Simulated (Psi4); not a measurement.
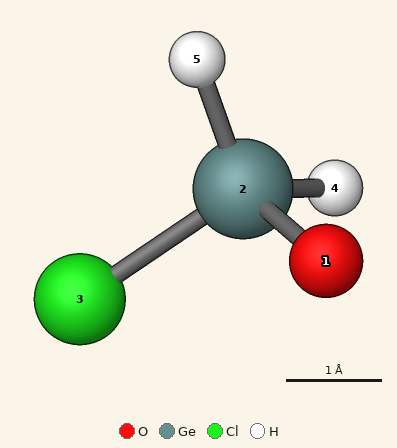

*The input geometry (ball-and-stick view, seen at a tilt; atoms are numbered from 1 in the order of the input). Sticks mark near contacts.*

# GeH$_{2}$ClO (charge −1): single-point calculation

- system: GeH$_{2}$ClO, charge −1
- method: wB97X-V/def2-SVPD, RKS (Psi4 1.11)

The geometry is that of the parent species in another charge or spin state. The geometry comes from this level: PBE0-D4/def2-TZVP.

## The input (input.dat)
```
memory 2200 mb

molecule m {
  -1 1
  O     -0.272400    -0.591800     1.625500
  Ge     0.123700    -0.081200    -0.034500
  Cl    -1.347100     1.290100    -0.778900
  H      0.081000    -1.343800    -0.899000
  H      1.464600     0.653000     0.045400
  symmetry c1
}

set {
  puream true
  e_convergence 1e-09
  d_convergence 1e-08
  scf_type pk
  dft_radial_points 99
  dft_spherical_points 590
}

e = energy("wb97x-v/def2-SVPD")
print_variables()
```

Machine: 1 thread of Intel Xeon @ 2.50GHz (Skylake/Cascade Lake), 176 GiB of memory available, shared host.

Launched with:
```bash
psi4 -i input.dat -o output.dat -n 1
```

## Output
```
Psi4 1.11 release

   => Loading Basis Set <=

    Name: DEF2-SVPD
    Role: ORBITAL
    Keyword: BASIS

         ---------------------------------------------------------
                                   SCF
                              RKS Reference
                        1 Threads,   2098 MiB Core
         ---------------------------------------------------------

  ==> Geometry <==

    Molecular point group: c1
    Full point group: C1

    Geometry (in Angstrom), charge = -1, multiplicity = 1:

       Center              X                  Y                   Z               Mass
    ------------   -----------------  -----------------  -----------------  -----------------
         O            0.048810567142    -0.819922816743     1.662127611679    15.994914619570
         GE           0.444910567142    -0.309322816743     0.002127611679    73.921177761000
         CL          -1.025889432858     1.061977183257    -0.742272388321    34.968852682000
         H            0.402210567142    -1.571922816743    -0.862372388321     1.007825032230
         H            1.785810567142     0.424877183257     0.082027611679     1.007825032230

  Running in c1 symmetry.

  Rotational constants: A =      0.47524  B =      0.11472  C =      0.09601 [cm^-1]
  Rotational constants: A =  14247.46904  B =   3439.12160  C =   2878.42385 [MHz]
  Nuclear repulsion =  264.047620248749411

  Charge       = -1
  Multiplicity = 1
  Electrons    = 60
  Nalpha       = 30
  Nbeta        = 30

  ==> Algorithm <==

  SCF Algorithm Type is PK.
  DIIS enabled.
  MOM disabled.
  Fractional occupation disabled.
  Guess Type is SAD.
  Energy threshold   = 1.00e-09
  Density threshold  = 1.00e-08
  Integral threshold = 1.00e-12

  ==> Primary Basis <==

  Basis Set: DEF2-SVPD
    Blend: DEF2-SVPD
    Number of shells: 42
    Number of basis functions: 104
    Number of Cartesian functions: 112
    Spherical Harmonics?: true
    Max angular momentum: 2

  ==> DFT Potential <==

   => LibXC <=

    Version 7.1.2

   => Composite Functional: WB97X-V <=

    wB97X-V Hyb-GGA Exchange-Correlation Functional

    Deriv               =              1
    GGA                 =           TRUE
    Meta                =          FALSE

    Exchange Hybrid     =           TRUE
    MP2 Hybrid          =          FALSE

   => Exchange-Correlation Functionals <=

    1.0000   wB97X-V range-separated functional

   => Exact (HF) Exchange <=

    0.8330            HF,LR [omega = 0.3000]
    0.1670               HF

   => LibXC Density Thresholds  <==

    XC_HYB_GGA_XC_WB97X_V:  1.00E-14

   => VV10 Non-Local Parameters <=

    VV10 B              =     6.0000E+00
    VV10 C              =     1.0000E-02

   => Molecular Quadrature <=

    Radial Scheme          =       TREUTLER
    Pruning Scheme         =           NONE
    Nuclear Scheme         =       TREUTLER

    Blocking Scheme        =         OCTREE
    BS radius alpha        =              1
    Pruning alpha          =              1
    Radial Points          =             99
    Spherical Points       =            590
    Total Points           =         280295
    Total Blocks           =           2127
    Max Points             =            256
    Max Functions          =            102
    Weights Tolerance      =       1.00E-15

  ==> Integral Setup <==

  Using in-core PK algorithm.
   Calculation information:
      Number of atoms:                   5
      Number of AO shells:              42
      Number of primitives:             80
      Number of atomic orbitals:       112
      Number of basis functions:       104

      Integral cutoff                 1.00e-12
      Number of threads:                 1

  Performing in-core PK
  Using 44725590 doubles for integral storage.
  We computed 384081 shell quartets total.
  Whereas there are 408156 unique shell quartets.

  Computing range-separated integrals for PK
  We computed 384081 wK shell quartets total.
  Whereas there are 408156 wK unique shell quartets.

  ==> DiskJK: Disk-Based J/K Matrices <==

    J tasked:                  Yes
    K tasked:                  Yes
    wK tasked:                 Yes
    Omega:               3.000E-01
    Memory [MiB]:              892
    Schwarz Cutoff:          1E-12

  Cached 50.0% of DFT collocation blocks in 0.349 [GiB].

  Minimum eigenvalue in the overlap matrix is 8.7076460937E-04.
  Reciprocal condition number of the overlap matrix is 1.2950360922E-04.
    Using symmetric orthogonalization.

  ==> Pre-Iterations <==

  SCF Guess: Superposition of Atomic Densities via on-the-fly atomic UHF (no occupation information).

   -------------------------
    Irrep   Nso     Nmo
   -------------------------
     A        104     104
   -------------------------
    Total     104     104
   -------------------------

  ==> Iterations <==

                        Total Energy        Delta E     RMS |[F,P]|

   @RKS iter SAD: -2609.13294810366915   -2.60913e+03   0.00000e+00
   @RKS iter   1: -2611.52885682589340   -2.39591e+00   2.34129e-02 ADIIS/DIIS
   @RKS iter   2: -2609.84956559634747    1.67929e+00   3.64479e-02 ADIIS/DIIS
   @RKS iter   3: -2612.87805797025658   -3.02849e+00   5.01984e-03 ADIIS/DIIS
   @RKS iter   4: -2612.90307596368120   -2.50180e-02   3.94393e-03 ADIIS/DIIS
   @RKS iter   5: -2612.96898660575198   -6.59106e-02   2.63056e-04 ADIIS/DIIS
   @RKS iter   6: -2612.96947605217701   -4.89446e-04   9.52135e-05 DIIS
   @RKS iter   7: -2612.96954575799600   -6.97058e-05   1.65407e-05 DIIS
   @RKS iter   8: -2612.96954981609360   -4.05810e-06   6.20215e-06 DIIS
   @RKS iter   9: -2612.96955022912925   -4.13036e-07   1.37755e-06 DIIS
   @RKS iter  10: -2612.96955026412343   -3.49942e-08   5.29174e-07 DIIS
   @RKS iter  11: -2612.96955026806518   -3.94175e-09   1.72612e-07 DIIS
   @RKS iter  12: -2612.96955026866135   -5.96174e-10   3.33344e-08 DIIS
   @RKS iter  13: -2612.96955026870046   -3.91083e-11   9.16544e-09 DIIS
  Energy and wave function converged.

  ==> Post-Iterations <==

   Electrons on quadrature grid:
      Ntotal   =   59.9999985721 ; deviation = -1.428e-06

    Orbital Energies [Eh]
    ---------------------

    Doubly Occupied:

       1A   -398.361849     2A   -101.322218     3A    -49.630732
       4A    -44.157427     5A    -44.155897     6A    -44.155299
       7A    -18.938692     8A     -9.385156     9A     -7.144313
      10A     -7.138715    11A     -7.138708    12A     -6.155610
      13A     -4.333881    14A     -4.328406    15A     -4.326635
      16A     -1.161930    17A     -1.158586    18A     -1.158382
      19A     -1.153999    20A     -1.152560    21A     -0.780361
      22A     -0.737581    23A     -0.465349    24A     -0.313587
      25A     -0.313170    26A     -0.272707    27A     -0.246784
      28A     -0.189332    29A     -0.130237    30A     -0.123906

    Virtual:

      31A      0.209217    32A      0.222888    33A      0.244279
      34A      0.260907    35A      0.261372    36A      0.280061
      37A      0.305103    38A      0.308253    39A      0.345831
      40A      0.356465    41A      0.357064    42A      0.379720
      43A      0.412331    44A      0.422092    45A      0.423280
      46A      0.427627    47A      0.443896    48A      0.451621
      49A      0.488013    50A      0.496868    51A      0.508773
      52A      0.536843    53A      0.541454    54A      0.571205
      55A      0.574633    56A      0.583399    57A      0.602458
      58A      0.629904    59A      0.642171    60A      0.696236
      61A      0.783632    62A      0.805335    63A      0.842609
      64A      0.846945    65A      0.849278    66A      0.901605
      67A      0.907013    68A      0.961437    69A      0.984708
      70A      1.036541    71A      1.049621    72A      1.065327
      73A      1.078163    74A      1.125516    75A      1.234134
      76A      1.256905    77A      1.267162    78A      1.290408
      79A      1.319272    80A      1.330786    81A      1.414224
      82A      1.428904    83A      1.458506    84A      1.613502
      85A      1.623253    86A      1.736635    87A      1.772432
      88A      1.957161    89A      1.980129    90A      2.081252
      91A      2.110685    92A      2.123775    93A      2.270939
      94A      2.373817    95A      2.806089    96A      2.900183
      97A      2.917873    98A      2.974124    99A      3.024842
     100A      3.250409   101A      3.252152   102A      3.267143
     103A      3.271974   104A      3.510754

    Final Occupation by Irrep:
              A
    DOCC [    30 ]
    NA   [    30 ]
    NB   [    30 ]

  @RKS Final Energy: -2612.96955026870046

   => Energetics <=

    Nuclear Repulsion Energy =            264.0476202487494106
    One-Electron Energy =               -4173.0212404706553571
    Two-Electron Energy =                1385.4350358012422930
    DFT Exchange-Correlation Energy =     -89.6778870698313142
    Empirical Dispersion Energy =           0.0000000000000000
    VV10 Nonlocal Energy =                  0.2469212217942737
    Total Energy =                      -2612.9695502687009139

Computation Completed

Properties will be evaluated at   0.000000,   0.000000,   0.000000 [a0]

Properties computed using the SCF density matrix

 Multipole Moments:

 ------------------------------------------------------------------------------------
     Multipole            Electronic (a.u.)      Nuclear  (a.u.)        Total (a.u.)
 ------------------------------------------------------------------------------------

 L = 1.  Multiply by 2.5417464519 to convert [e a0] to [Debye]
 Dipole X            :          1.6502632           -1.1800896            0.4701735
 Dipole Y            :         -0.2539604            0.8482108            0.5942503
 Dipole Z            :         -1.8815569           -0.0640067           -1.9455636
 Magnitude           :                                                    2.0879211

 ------------------------------------------------------------------------------------

	total time  =        102 seconds =       1.70 minutes

  Variable Map:
  ----------------------------------------------------------------------------
  "CURRENT ENERGY"              =>   -2612.969550268700
  "CURRENT REFERENCE ENERGY"    =>   -2612.969550268700
  "DD SOLVATION ENERGY"         =>       0.000000000000
  "DFT FUNCTIONAL TOTAL ENERGY" =>   -2612.969550268701
  "DFT TOTAL ENERGY"            =>   -2612.969550268701
  "DFT VV10 ENERGY"             =>       0.246921221794
  "DFT XC ENERGY"               =>     -89.677887069831
  "GRID ELECTRONS ALPHA"        =>      29.999999286040
  "GRID ELECTRONS BETA"         =>      29.999999286040
  "GRID ELECTRONS TOTAL"        =>      59.999998572081
  "NUCLEAR REPULSION ENERGY"    =>     264.047620248749
  "ONE-ELECTRON ENERGY"         =>   -4173.021240470655
  "PCM POLARIZATION ENERGY"     =>       0.000000000000
  "PE ENERGY"                   =>       0.000000000000
  "SCF ITERATION ENERGY"        =>   -2612.969550268700
  "SCF ITERATIONS"              =>      13.000000000000
  "SCF TOTAL ENERGY"            =>   -2612.969550268700
  "TWO-ELECTRON ENERGY"         =>    1385.435035801242
  "XC GRID RADIAL POINTS"       =>      99.000000000000
  "XC GRID SPHERICAL POINTS"    =>     590.000000000000
  "XC GRID TOTAL POINTS"        =>  280295.000000000000

  Array Variable Map:
  ----------------------------------------------------------------------------
  "CURRENT DIPOLE"              =>       0.470173536651 ... -1.945563648502 1 by 3
  "SCF DIPOLE"                  =>       0.470173536651 ... -1.945563648502 1 by 3
  "SCF TOTAL ENERGIES"          =>   -2609.132948103669 ... -2612.969550268700 1 by 14

    Psi4 run time: 0:01:42.31
```

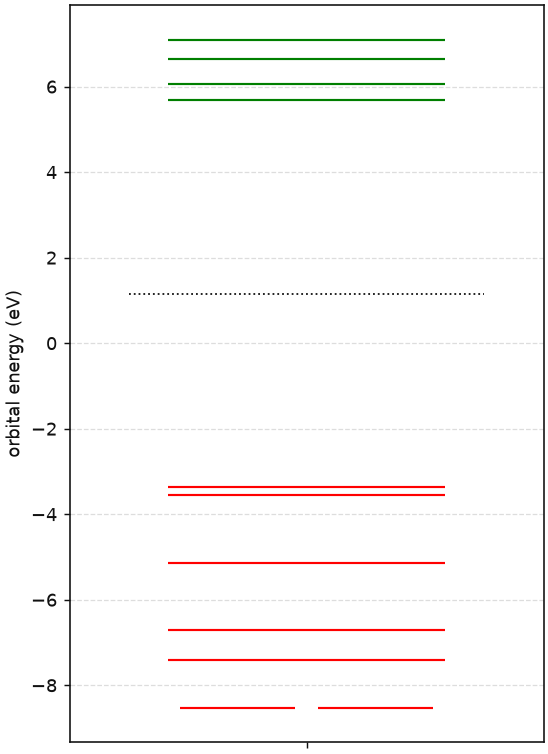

*Orbital energies near the frontier; the dotted line parts filled from empty levels, and levels within 0.02 eV of each other stand side by side.*

Highest filled −3.37 eV, lowest empty 5.69 eV, 9.06 eV apart.

## Key numbers

- outcome: converged
- total energy: −2612.969550 hartree
- basis functions: 104
- HOMO: −3.37 eV
- LUMO: 5.69 eV
- wall time: 1.7 min
- peak memory: 0.93 GiB
